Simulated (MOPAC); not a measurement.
**Frequency calculation, with input and output: CH₆NPSi (part 1 of 3)**

The run: frequency calculation of CH₆NPSi. Method and program: PM3, closed shell (MOPAC 23.2.5).

The geometry was optimised with PM3.

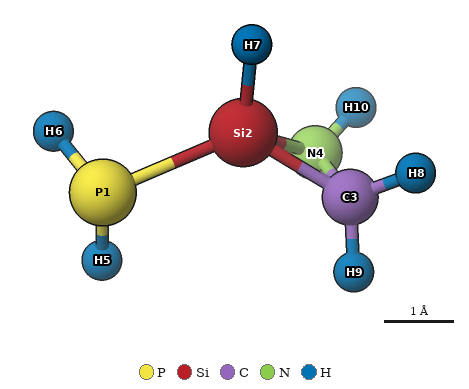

The structure (ball-and-stick view, seen at a tilt; atoms are numbered from 1 in the order of the input).

**Input file (ch6npsi.mop)**
```
FORCE THERMO(200,600,200) PM3 AUX(PRECISION=6) THREADS=1
job CH6NPSi

P     -2.134852 +1     0.950660 +1    -0.090614 +1
Si     0.035240 +1     0.557286 +1     0.316678 +1
C      0.798671 +1    -1.084550 +1     0.616455 +1
N      1.079147 +1    -0.480960 +1    -0.705735 +1
H     -2.456058 +1    -0.017256 +1    -0.949046 +1
H     -2.028900 +1     1.960597 +1    -0.958382 +1
H      0.646490 +1     1.686898 +1     1.072774 +1
H      1.637412 +1    -1.224594 +1     1.310362 +1
H      0.260242 +1    -2.037357 +1     0.538544 +1
H      2.032342 +1    -0.319537 +1    -0.927154 +1
```

Run on 1 thread of Arm Neoverse N1, 54 GiB of memory available, shared host.

Run as:
```bash
mopac ch6npsi.mop
```

**Log**
```
MOPAC v23.2.5
PM3 CALCULATION RESULTS

 *  PM3        - The PM3 Hamiltonian to be used
 *  FORCE      - FORCE CALCULATION SPECIFIED
 *  THREADS=1  - MULTI-THREADING NOT USED
 *  AUX        - OUTPUT AUXILIARY INFORMATION
 *  THERMO     - THERMODYNAMIC QUANTITIES TO BE CALCULATED
FORCE THERMO(200,600,200) PM3 AUX(PRECISION=6) THREADS=1
 job CH6NPSi

   ATOM   CHEMICAL          X               Y               Z
  NUMBER   SYMBOL      (ANGSTROMS)     (ANGSTROMS)     (ANGSTROMS)

     1       P         -2.13485200  *   0.95066000  *  -0.09061400  *
     2      Si          0.03524000  *   0.55728600  *   0.31667800  *
     3       C          0.79867100  *  -1.08455000  *   0.61645500  *
     4       N          1.07914700  *  -0.48096000  *  -0.70573500  *
     5       H         -2.45605800  *  -0.01725600  *  -0.94904600  *
     6       H         -2.02890000  *   1.96059700  *  -0.95838200  *
     7       H          0.64649000  *   1.68689800  *   1.07277400  *
     8       H          1.63741200  *  -1.22459400  *   1.31036200  *
     9       H          0.26024200  *  -2.03735700  *   0.53854400  *
    10       H          2.03234200  *  -0.31953700  *  -0.92715400  *

          CARTESIAN COORDINATES

    NO.       ATOM           X           Y           Z

     1         P         -2.1349      0.9507     -0.0906
     2        Si          0.0352      0.5573      0.3167
     3         C          0.7987     -1.0845      0.6165
     4         N          1.0791     -0.4810     -0.7057
     5         H         -2.4561     -0.0173     -0.9490
     6         H         -2.0289      1.9606     -0.9584
     7         H          0.6465      1.6869      1.0728
     8         H          1.6374     -1.2246      1.3104
     9         H          0.2602     -2.0374      0.5385
    10         H          2.0323     -0.3195     -0.9272

           Empirical Formula: C H6 N P Si  =    10 atoms

      MOLECULAR POINT GROUP   :   C1

      RHF CALCULATION, NO. OF DOUBLY OCCUPIED LEVELS = 12

          HEAT OF FORMATION =      17.646171 KCALS/MOLE

          CARTESIAN COORDINATE DERIVATIVES

   NUMBER  ATOM         X            Y            Z

     1       P     -0.003776     0.003440     0.007876
     2      Si      0.012198     0.001264    -0.000298
     3       C     -0.024252     0.013440     0.000925
     4       N     -0.014589     0.005130    -0.001066
     5       H      0.000648    -0.006026    -0.004739
     6       H      0.003140     0.006743     0.007650
     7       H      0.004740    -0.005712    -0.011026
     8       H      0.011957     0.007695    -0.007595
     9       H      0.013973    -0.018707     0.000247
    10       H     -0.004038    -0.007267     0.008026

 DIPOLE           X         Y         Z       TOTAL
 POINT-CHG.    -1.803    -0.666    -1.293     2.316
 HYBRID         2.444    -0.115     1.650     2.951
 SUM            0.641    -0.780     0.357     1.071

          GRADIENT NORM =   0.05037

          MOLECULAR WEIGHT =   91.12

          ROTATIONAL CONSTANTS IN CM(-1)

          A =    0.41568657   B =    0.07523038   C =    0.07493263

           PRINCIPAL MOMENTS OF INERTIA IN UNITS OF 10**(-40)*GRAM-CM**2

          A =       67.3410   B =      372.0937   C =      373.5723

          ORIENTATION OF MOLECULE IN FORCE CALCULATION

    NO.       ATOM         X         Y         Z

     1          P      -1.7791   -0.3447   -0.2202
     2         Si       0.4636   -0.3447   -0.2202
     3          C       1.5448    1.1383   -0.2202
     4          N       1.4702    0.4016    1.0616
     5          H      -2.0760    0.6044    0.6675
     6          H      -2.0113   -1.4144    0.5454
     7          H       0.9943   -1.5146   -0.9760
     8          H       2.5069    1.1640   -0.7477
     9          H       1.1767    2.1685   -0.1356
    10          H       2.3240    0.0464    1.4201

    FIRST DERIVATIVES WILL BE USED IN THE CALCULATION OF SECOND DERIVATIVES

          ESTIMATED TIME TO COMPLETE CALCULATION =        0.23 SECONDS

    FOR POINT-GROUP C1   THERE ARE   1 UNIQUE SYMMETRY FUNCTIONS.

 STEP:   1 TIME =     0.00 SECS, INTEGRAL =      0.00 TIME LEFT: 172800.00
 STEP:   2 TIME =     0.00 SECS, INTEGRAL =      0.01 TIME LEFT: 172799.99
 STEP:   3 TIME =     0.00 SECS, INTEGRAL =      0.01 TIME LEFT: 172799.99
 STEP:   4 TIME =     0.00 SECS, INTEGRAL =      0.02 TIME LEFT: 172799.98
 STEP:   5 TIME =     0.00 SECS, INTEGRAL =      0.02 TIME LEFT: 172799.98
 STEP:   6 TIME =     0.00 SECS, INTEGRAL =      0.02 TIME LEFT: 172799.98
 STEP:   7 TIME =     0.00 SECS, INTEGRAL =      0.03 TIME LEFT: 172799.97
 STEP:   8 TIME =     0.00 SECS, INTEGRAL =      0.03 TIME LEFT: 172799.97
 STEP:   9 TIME =     0.00 SECS, INTEGRAL =      0.04 TIME LEFT: 172799.96
 STEP:  10 TIME =     0.00 SECS, INTEGRAL =      0.04 TIME LEFT: 172799.96
 STEP:  11 TIME =     0.00 SECS, INTEGRAL =      0.04 TIME LEFT: 172799.96
 STEP:  12 TIME =     0.00 SECS, INTEGRAL =      0.05 TIME LEFT: 172799.95
 STEP:  13 TIME =     0.00 SECS, INTEGRAL =      0.05 TIME LEFT: 172799.95
 STEP:  14 TIME =     0.00 SECS, INTEGRAL =      0.05 TIME LEFT: 172799.95
 STEP:  15 TIME =     0.00 SECS, INTEGRAL =      0.06 TIME LEFT: 172799.94
 STEP:  16 TIME =     0.00 SECS, INTEGRAL =      0.06 TIME LEFT: 172799.94
 STEP:  17 TIME =     0.00 SECS, INTEGRAL =      0.06 TIME LEFT: 172799.94
 STEP:  18 TIME =     0.00 SECS, INTEGRAL =      0.07 TIME LEFT: 172799.93
 STEP:  19 TIME =     0.00 SECS, INTEGRAL =      0.07 TIME LEFT: 172799.93
 STEP:  20 TIME =     0.00 SECS, INTEGRAL =      0.07 TIME LEFT: 172799.93
 STEP:  21 TIME =     0.00 SECS, INTEGRAL =      0.08 TIME LEFT: 172799.92
 STEP:  22 TIME =     0.00 SECS, INTEGRAL =      0.08 TIME LEFT: 172799.92
 STEP:  23 TIME =     0.00 SECS, INTEGRAL =      0.09 TIME LEFT: 172799.91
 STEP:  24 TIME =     0.00 SECS, INTEGRAL =      0.09 TIME LEFT: 172799.91
 STEP:  25 TIME =     0.00 SECS, INTEGRAL =      0.09 TIME LEFT: 172799.91
 STEP:  26 TIME =     0.00 SECS, INTEGRAL =      0.09 TIME LEFT: 172799.91
 STEP:  27 TIME =     0.00 SECS, INTEGRAL =      0.10 TIME LEFT: 172799.90
 STEP:  28 TIME =     0.00 SECS, INTEGRAL =      0.10 TIME LEFT: 172799.90
 STEP:  29 TIME =     0.00 SECS, INTEGRAL =      0.11 TIME LEFT: 172799.89
 STEP:  30 TIME =     0.00 SECS, INTEGRAL =      0.11 TIME LEFT: 172799.89

(To convert to Hartree/Bohr^2, multiply by (10^(-21) x N x a0^2)/(4.184 x 627.51) =  0.0642)

           FORCE MATRIX IN MILLIDYNES/ANGSTROM

                  P  1      Si  2       C  3       N  4       H  5       H  6
 ------------------------------------------------------------------------------
     P    1   3.076018
    Si    2   1.066451   7.294052
     C    3   0.136689   1.930971  12.199411
     N    4   0.178647   3.931325   4.665493  11.770129
     H    5   1.476759   0.201486   0.012788   0.020520   1.493963
     H    6   1.466980   0.197654   0.050787   0.033826   0.239939   1.492045
     H    7   0.109668   1.914431   0.196554   0.238148   0.051612   0.010852
     H    8   0.029818   0.330519   4.764804   0.479034   0.002638   0.014019
     H    9   0.010967   0.320123   4.773946   0.381604   0.002625   0.002200
     H   10   0.055413   0.462902   0.525672   6.451618   0.009250   0.011379

                  H  7       H  8       H  9       H 10
 ------------------------------------------------------
     H    7   2.045384
     H    8   0.016650   5.323567
     H    9   0.033418   0.547910   5.289029
     H   10   0.028091   0.028540   0.047484   6.703245

          HEAT OF FORMATION =      17.646171 KCALS/MOLE

          ZERO POINT ENERGY      39.434 KCAL/MOL

           NORMAL COORDINATE ANALYSIS (Total motion = 1 Angstrom)

   Root No.       1         2         3         4         5         6         7         8

                 1 A       2 A       3 A       4 A       5 A       6 A       7 A       8 A

                  76.7     159.2     169.7     340.5     531.9     579.9     600.6     635.7

           1   -0.0027   -0.0303   -0.0129    0.1408   -0.0012   -0.0030   -0.0097   -0.0039
           2   -0.0211   -0.0392   -0.0075   -0.0012    0.0034   -0.0079    0.0101    0.0076
           3    0.0030   -0.0018   -0.0391    0.0054   -0.0012   -0.0090   -0.0090   -0.0145
           4   -0.0008   -0.0239   -0.0208   -0.1053    0.0022   -0.0165    0.0223   -0.0330
           5    0.0128    0.0636    0.0081    0.0382    0.0159    0.0152    0.0172   -0.0396
           6   -0.0160    0.0010    0.0670    0.0146   -0.0158   -0.0002    0.0044    0.0222
           7    0.0056    0.1011   -0.0336   -0.0431   -0.0092   -0.0133   -0.0533    0.0472
           8    0.0087   -0.0265    0.0166   -0.0368   -0.0082   -0.0160   -0.0612    0.0570
           9    0.0201   -0.0064   -0.0078   -0.0204    0.0005   -0.0025   -0.0217    0.0163
          10    0.0011    0.0139    0.1142   -0.0464    0.0096    0.0081    0.0049   -0.0055
          11   -0.0206    0.0048   -0.0188   -0.0295   -0.0123    0.0015   -0.0003    0.0077
          12    0.0026    0.0055   -0.0191   -0.0088    0.0087    0.0120    0.0404   -0.0453
          13   -0.0033   -0.1019   -0.1024   -0.0393   -0.0439    0.3828   -0.0407    0.1085
          14    0.2469   -0.0889    0.0102    0.0058   -0.0207    0.0295   -0.0359   -0.0334
          15   -0.2820    0.0251   -0.0907   -0.0617    0.0089    0.0976    0.0293    0.0749
          16    0.0152    0.0677   -0.0801    0.0713    0.1418   -0.0370    0.3447    0.3895
          17    0.2106   -0.0785    0.0109   -0.0169   -0.0182    0.0311   -0.0142   -0.0110
          18    0.3331   -0.0245   -0.0380   -0.0320    0.0226    0.0302    0.0902    0.1155
          19   -0.0025   -0.0536   -0.0511   -0.1971   -0.0511    0.2464    0.0110   -0.0031
          20    0.0225    0.0319    0.0307    0.0166   -0.2305    0.0545    0.1118    0.0133
          21   -0.0323    0.0246    0.0073   -0.0177    0.3309    0.1142   -0.1511   -0.0364
          22    0.0063    0.1090   -0.0908   -0.0615    0.0101   -0.0316   -0.0629    0.0607
          23    0.0180   -0.1357    0.0524   -0.1158    0.1059   -0.0510   -0.0746    0.0793
          24    0.0218    0.0014   -0.1096   -0.0601    0.0470   -0.0397   -0.0459    0.0499
          25    0.0080    0.2032   -0.0427    0.0440   -0.1232    0.0284   -0.0348    0.0267
          26    0.0077    0.0114    0.0076   -0.0066   -0.0453   -0.0023   -0.0497    0.0444
          27    0.0434   -0.0321    0.0664   -0.0137    0.0012    0.0073   -0.0641    0.0617
          28   -0.0003   -0.0237    0.1548   -0.0546    0.0163    0.0095    0.0264   -0.0300
          29   -0.0318   -0.0580   -0.0460   -0.0641   -0.0710   -0.0747    0.0043   -0.0084
          30   -0.0050    0.0328   -0.1411   -0.0241   -0.0615   -0.0627   -0.0058   -0.0034

   Root No.       9        10        11        12        13        14        15        16

                 9 A      10 A      11 A      12 A      13 A      14 A      15 A      16 A

                 714.1     742.9     799.6     867.0     917.8     958.6    1046.5    1188.8

           1    0.0036   -0.0042    0.0030    0.0008   -0.0100    0.0008   -0.0001    0.0002
           2    0.0090   -0.0010    0.0001    0.0012   -0.0016   -0.0003   -0.0004    0.0001
           3    0.0078   -0.0047    0.0010   -0.0009    0.0181    0.0004    0.0003   -0.0000
           4   -0.0044    0.0183   -0.0368   -0.0263    0.0016    0.0054    0.0079   -0.0018
           5   -0.0108    0.0020   -0.0406    0.0033    0.0005   -0.0022    0.0073   -0.0030
           6   -0.0059    0.0004   -0.0571   -0.0180    0.0028   -0.0004    0.0079   -0.0057
           7   -0.0079   -0.0274   -0.0055    0.0088    0.0006    0.0218   -0.0386   -0.0582
           8    0.0124    0.0259   -0.0126   -0.0390   -0.0002   -0.0308   -0.0467    0.0089
           9    0.0051    0.0071    0.0720    0.0258   -0.0026   -0.0195   -0.0141   -0.0075
          10   -0.0061   -0.0086    0.0666    0.0405   -0.0004   -0.0105   -0.0091    0.0614
          11   -0.0039   -0.0174    0.1088   -0.0022   -0.0014    0.0384    0.0176    0.0201
          12   -0.0077   -0.0064    0.0690   -0.0138   -0.0009    0.0046   -0.0379   -0.0212
          13   -0.2337    0.0712   -0.0087   -0.0051    0.1316   -0.0090    0.0021   -0.0039
          14   -0.0149   -0.0020    0.0078   -0.0068    0.3373   -0.0064    0.0002    0.0011
          15   -0.0647    0.0292   -0.0147    0.0017   -0.2819    0.0052   -0.0019    0.0010
          16    0.0512    0.0334    0.0141    0.0221    0.1491   -0.0159   -0.0093   -0.0002
          17   -0.0198    0.0051   -0.0133    0.0024   -0.2906    0.0060    0.0017   -0.0014
          18   -0.0194    0.0224   -0.0124    0.0052   -0.3190    0.0051   -0.0038    0.0021
          19    0.3104   -0.1456   -0.1307    0.0986   -0.0105   -0.0330    0.0008    0.0000
          20    0.0494   -0.1175   -0.0761    0.0089    0.0010    0.0037    0.0024   -0.0145
          21    0.1125    0.0737   -0.0570    0.0497   -0.0068   -0.0323    0.0072    0.0100
          22   -0.0433   -0.1006   -0.0301   -0.0393   -0.0041   -0.0892    0.1453    0.0577
          23   -0.0901   -0.1633   -0.1501    0.0578    0.0088    0.1494    0.0085   -0.0753
          24   -0.0693   -0.1475    0.0109   -0.0514   -0.0103   -0.2031    0.3190    0.2016
          25    0.1122    0.2047    0.1006   -0.0871   -0.0002   -0.0208    0.1608    0.0603
          26    0.0479    0.0966    0.0268   -0.0762   -0.0017   -0.0739    0.0003    0.0576
          27    0.0524    0.0969    0.0129    0.0972    0.0141    0.3387    0.2809   -0.0497
          28   -0.0063    0.0045    0.1275    0.0517   -0.0054   -0.1201    0.0707   -0.2305
          29   -0.0413    0.0894   -0.0289    0.3811    0.0025   -0.1760    0.1072   -0.2751
          30   -0.0415    0.0633   -0.1984    0.3128    0.0142    0.0533   -0.1349    0.3784

   Root No.      17        18        19        20        21        22        23        24

                17 A      18 A      19 A      20 A      21 A      22 A      23 A      24 A

                1200.7    1385.7    1558.8    1620.5    1874.5    3045.7    3107.2    3461.8
```

The MOPAC run behind this (10 atoms in its input) needed 0.14 s of wall time on one thread of Arm Neoverse N1. The machine was shared with other jobs.
